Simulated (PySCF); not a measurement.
NMR shielding calculation, with input and output: CH₇FN₂SSi

The run: NMR shielding calculation of CH₇FN₂SSi, SMILES CS[Si](N)(N)F. Method and program: GIAO KT3/pcSseg-1 NMR shielding, non-relativistic, gas phase (PySCF 2.14.0).

The geometry comes from this level: GFN2-xTB. It belongs to a series of runs on one base structure; here: KT3/pcSseg-1; grid level 1. Figures and captions count atoms from 1; the log counts them from 0 in places.

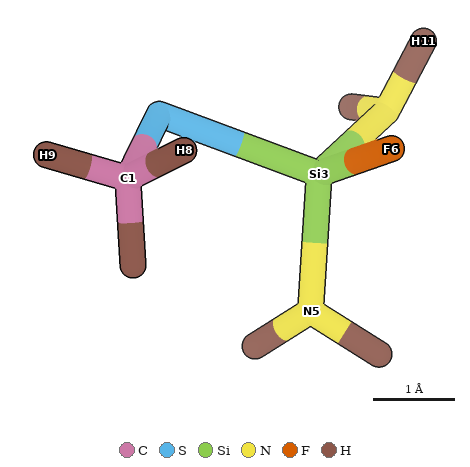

*The structure as given in the input (stick view, seen at a tilt; atoms are numbered from 1 in the order of the input).*

Bond lengths as drawn: C–H 1.08 Å, C–S 1.82 Å, F–Si 1.61 Å, H–N 1.01 Å, N–Si 1.71 to 1.72 Å and S–Si 2.15 Å.

## Input
```
{"job": {"kind": "nmr", "xc": "KT3", "basis": "pcSseg-1", "pop": true, "grid": 1}, "charge": 0, "multiplicity": 1}
C      2.126233    -0.881822    -0.074211
S      0.438530    -1.564244    -0.039585
Si    -0.670687     0.216069     0.415423
N     -2.310277    -0.077756     0.830974
N     -0.361619     1.331613    -0.846726
F     -0.058933     0.912253     1.733585
H      2.190301    -0.108261    -0.832196
H      2.368397    -0.477516     0.902953
H      2.791327    -1.704447    -0.314664
H     -2.878787    -0.625780     0.207561
H     -2.507925    -0.332077     1.785440
H     -0.448645     1.032559    -1.803103
H     -0.682304     2.279895    -0.740363
```

The first line tells a small driver script what to run in PySCF; the rest is the geometry in Å.

Hardware: 1 CPU thread, shared host.

Command:
```bash
OMP_NUM_THREADS=1 python <driver script> task.json out
```

## Log
```
final grid: 50752 points
cycle   1  E = -947.8237166828  dE =  5.489e-01  |g| = 9.594e-01  |ddm| = 3.297e+00
cycle   2  E = -947.4915263626  dE =  3.322e-01  |g| = 1.640e+00  |ddm| = 2.085e+00
cycle   3  E = -947.9961021217  dE = -5.046e-01  |g| = 1.682e-01  |ddm| = 1.455e+00
cycle   4  E = -948.0021046394  dE = -6.003e-03  |g| = 5.359e-02  |ddm| = 2.208e-01
cycle   5  E = -948.0025698241  dE = -4.652e-04  |g| = 2.051e-02  |ddm| = 5.391e-02
cycle   6  E = -948.0026671562  dE = -9.733e-05  |g| = 4.816e-03  |ddm| = 2.472e-02
cycle   7  E = -948.0026711969  dE = -4.041e-06  |g| = 1.481e-03  |ddm| = 5.178e-03
cycle   8  E = -948.0026717742  dE = -5.773e-07  |g| = 4.549e-04  |ddm| = 2.421e-03
cycle   9  E = -948.0026718334  dE = -5.915e-08  |g| = 9.314e-05  |ddm| = 6.076e-04
cycle  10  E = -948.0026718352  dE = -1.758e-09  |g| = 3.997e-05  |ddm| = 9.768e-05
cycle  11  E = -948.0026718354  dE = -2.956e-10  |g| = 1.991e-05  |ddm| = 5.663e-05
converged SCF energy = -948.0026718354

GIAO shielding tensors (ppm)
atom      isotropic    diamagn.    paramagn.     s11        s22        s33       span
  0 C      167.950     250.746     -82.796    153.560    162.262    188.027     34.467
  1 S      646.912    1062.400    -415.488    569.187    596.367    775.181    205.994
  2 Si     379.919     882.136    -502.216    362.252    367.538    409.968     47.716
  3 N      230.885     317.304     -86.420    206.004    226.177    260.473     54.468
  4 N      231.066     318.544     -87.478    196.359    231.949    264.890     68.531
  5 F      330.309     472.999    -142.690    289.928    319.678    381.321     91.393
  6 H       29.329      31.551      -2.222     23.461     28.608     35.917     12.455
  7 H       29.228      30.841      -1.613     23.537     27.826     36.320     12.783
  8 H       29.916      29.421       0.495     24.409     27.051     38.288     13.879
  9 H       31.177      31.091       0.087     24.689     27.401     41.442     16.753
 10 H       30.614      30.078       0.536     23.907     26.633     41.302     17.395
 11 H       31.035      32.634      -1.600     24.669     27.828     40.607     15.938
 12 H       30.876      30.738       0.138     23.974     26.162     42.491     18.517
```

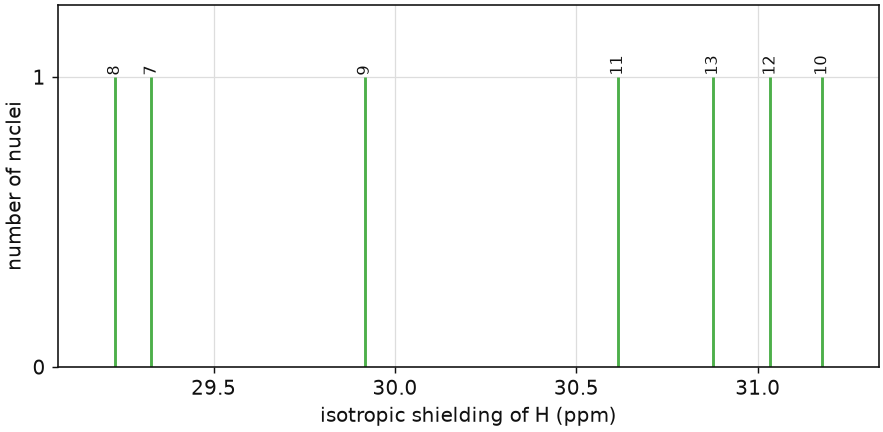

*Isotropic shieldings of the hydrogen nuclei in this fixed geometry, labelled by atom number; shielding grows to the right, so chemical shift grows to the left.*

The least shielded is H8 (29.2 ppm), the most shielded H10 (31.2 ppm).

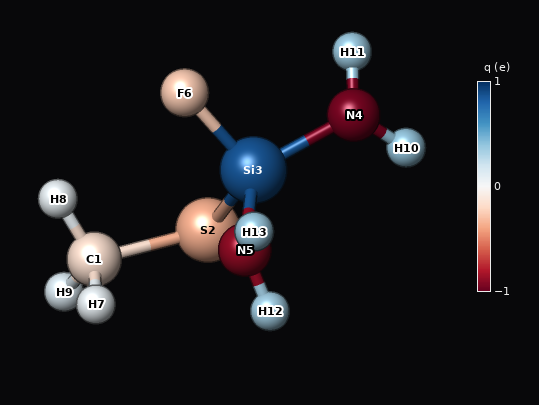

*ESP-fitted charges, as the colour of each atom (ball-and-stick view, seen at a tilt; atoms are numbered from 1 in the order of the input).*

By element: C −0.16, S −0.35, Si +0.86, N −0.95 to −0.88, F −0.25 and H +0.07 to +0.38 e.

## Key numbers

- outcome: converged
- total energy: −948.002672 hartree
- HOMO: −5.71 eV
- LUMO: −0.26 eV
- dipole moment: 1.87 D
- isotropic shielding, C: 167.9 ppm
- isotropic shielding, S: 646.9 ppm
- isotropic shielding, Si: 379.9 ppm
- isotropic shielding, N: 230.9 to 231.1 ppm
- isotropic shielding, F: 330.3 ppm
- wall time: 15 s
- peak memory: 0.67 GiB

Settings chosen away from the usual ones: KT3/pcSseg-1; grid level 1.

Hardware used: one thread of Intel Xeon Platinum 8488C. The machine was shared with other jobs.
